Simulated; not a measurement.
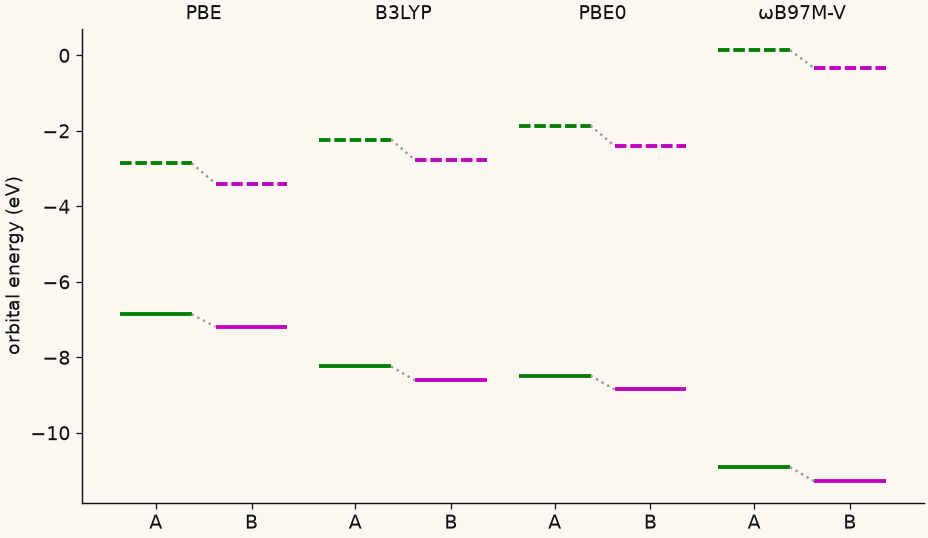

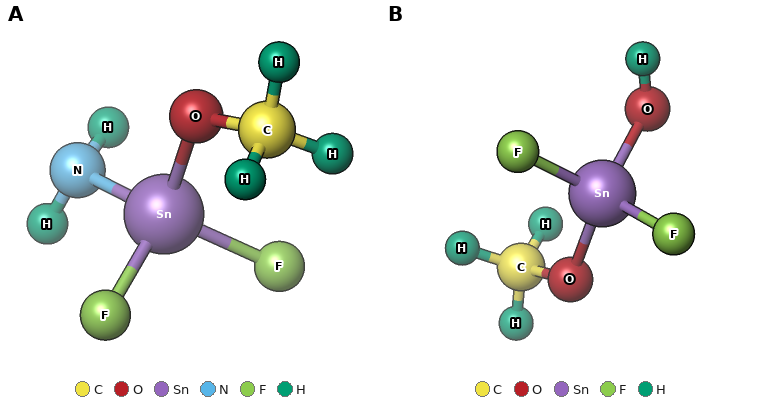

One change: A, CH₅F₂NOSn (SMILES C[O][Sn]([NH2])([F])[F]), becomes B, CH₄F₂O₂Sn (SMILES C[O][Sn]([OH])([F])[F]). NH₂ on Sn is replaced by OH. HOMO (solid) and LUMO (dashed) computed in def2-TZVPP at PBE0-D4/def2-TZVP geometries, both minima by their frequencies, gas phase. Empty levels above zero depend strongly on the basis.

**What does the change do to HOMO and LUMO?**

PBE: the HOMO falls by 0.33 eV, the LUMO falls by 0.54 eV, and the separation goes from 4.00 to 3.79 eV. B3LYP: the HOMO falls by 0.37 eV, the LUMO falls by 0.55 eV, and the separation goes from 6.01 to 5.84 eV. PBE0: the HOMO falls by 0.36 eV, the LUMO falls by 0.54 eV, and the separation goes from 6.62 to 6.45 eV. ωB97M-V: the HOMO falls by 0.37 eV, the LUMO falls by 0.47 eV, and the separation goes from 11.05 to 10.95 eV.

**Do the functionals agree on the effect?**

They agree on the direction for both levels; the HOMO shift lies between −0.37 and −0.33 eV and the LUMO shift between −0.55 and −0.47 eV, while the separations themselves differ by up to 7.2 eV between functionals.

Note: core potentials past krypton; spin-orbit coupling is left out, and with Sn it can shift these values; one conformer of each flexible molecule.
